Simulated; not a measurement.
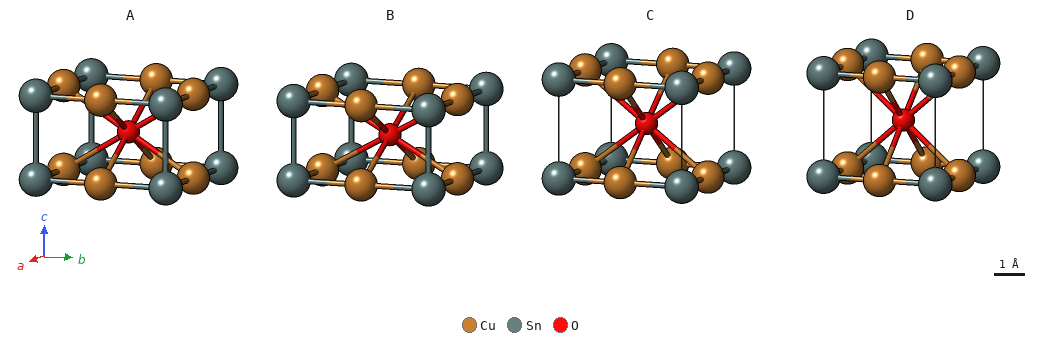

4 geometries from one relaxation of solid Cu2SnO (a generated structure, set up in P4/mmm) (coarse preliminary run), in shuffled order. The picture is a ball-and-stick view of the cell of the calculation, seen slightly off an axis.

The calculation used DFT PBE, scalar-relativistic, plane waves, PAW. (plane-wave cutoff 420 eV; k-point mesh 4 × 4 × 6; occupations gaussian; smearing width 0.1 eV; collinear spin; cell and atoms relaxed; force threshold 0.04 eV/Å; at most 70 steps)

Question: Order the frames from highest to lowest energy.

Answer: D, C, A, B. They are steps 0, 2, 5, 13, at +1251 meV per atom, +362 meV per atom, +89.1 meV per atom relative to the last. No atom moves by more than 0.005 Å relative to the cell. Cell: a = b 4.101 → 4.951 Å (+20.7 %), c 3.535 → 2.709 Å (−23.4 %). Volume +11.7 %. Among the contacts that change: Sn–Sn 3.535 → 2.709 Å, Cu–Sn 2.050 → 2.475 Å, Cu–O 2.707 → 2.822 Å. The space group stays P4/mmm (No. 123). After 11 accepted moves (13 points after the start) the energy has fallen by 1251 meV per atom. All forces vanish by symmetry, so only the cell relaxes. The pressure goes from 51.48 to −0.02 GPa. The SCF was repeated twice at an unchanged geometry on a basis and grid sized afresh for the cell, which shifted the energy by 56.2 meV per atom at most. The program noted that the starting moments weren't kept. The run may lie on a higher electronic state than the lowest, so the end point isn't shown to be the ground-state structure. The run took 97 s on 1 thread of Intel(R) Xeon(R) 6975P-C (Granite Rapids), on a shared host, peak memory 0.53 GiB.

Limits of the set-up: the k-point mesh is coarse for a cell with partly filled bands.
